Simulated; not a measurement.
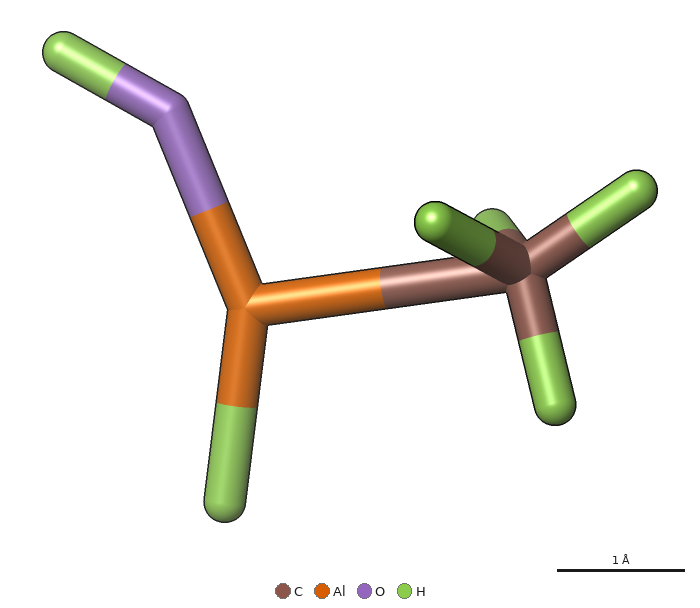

The structure as it stands in the input.

Input file:

```yaml
crystal:
  periodic: [false, false, false]
  atoms:
    - {symbol: C, position_ang: [-0.856218, 0.785138, -0.921203]}
    - {symbol: Al, position_ang: [1.022240, -0.146016, -0.139826]}
    - {symbol: O, position_ang: [0.498668, -1.121353, 1.100314]}
    - {symbol: H, position_ang: [-1.958905, 0.916738, -0.971749]}
    - {symbol: H, position_ang: [-0.367770, 1.484533, -1.624728]}
    - {symbol: H, position_ang: [-0.669558, 1.024693, 0.160662]}
    - {symbol: H, position_ang: [2.182583, 0.436289, -1.006588]}
    - {symbol: H, position_ang: [0.840308, -1.740573, 1.765365]}
    - {symbol: H, position_ang: [-0.758135, -0.291415, -1.228453]}
basis:
  gaussian: {orbitals: def2-TZVP}
total_charge: 1
hamiltonian: {xc: pbe0, dispersion: d4}
relax: {f_tol: 0.005, max_steps: 200}
```

Command:

```sh
dft run in.yaml --threads 2 --pin off --events-out ev --progress --plain --max-ram 4352MiB
```

What the program printed (its end):

```
874 factors; their error is unknown
mean field -9767.34217582 eV, -358.9432044189 hartree, gradient 4.3e-5 eV, S^2 0.000000; 1 other end points of the search recorded, 0 dependent functions left out
the calculation of the forces begins
reference -9767.34220667 eV, -358.9432055527 hartree; 16, 16 occupied and 119, 119 virtual orbitals, 874 factors
Total energy: -9767.42325949 eV, -358.9461841890 hartree
Atom 0 at    -0.852178     0.774799    -0.914358 Å, force     0.001570     0.000127     0.000506 eV/Å
Atom 1 at     1.013048    -0.130229    -0.128179 Å, force    -0.004083    -0.000344     0.001623 eV/Å
Atom 2 at     0.480869    -1.132685     1.052811 Å, force    -0.000264     0.001000    -0.001287 eV/Å
Atom 3 at    -1.933557     0.931997    -0.962395 Å, force    -0.000072    -0.000682     0.000742 eV/Å
Atom 4 at    -0.358077     1.396145    -1.660519 Å, force     0.000420    -0.000179    -0.000141 eV/Å
Atom 5 at    -0.639976     1.082905     0.131142 Å, force    -0.000060     0.000765    -0.000081 eV/Å
Atom 6 at     2.171193     0.483665    -0.949779 Å, force     0.001450     0.000117    -0.000567 eV/Å
Atom 7 at     0.838619    -1.745793     1.693702 Å, force     0.001004    -0.000225    -0.000123 eV/Å
Atom 8 at    -0.786729    -0.312770    -1.128630 Å, force     0.000037    -0.000580    -0.000671 eV/Å
Dipole moment:    -0.013619     0.231897    -0.257171 e Å
```

Cost: the PBE0-D4/def2-TZVP run behind this (9 atoms in its input) took 17 s of wall time on 2 threads of Arm Neoverse V2. The host was shared, so the time is rough. The program was a development build.
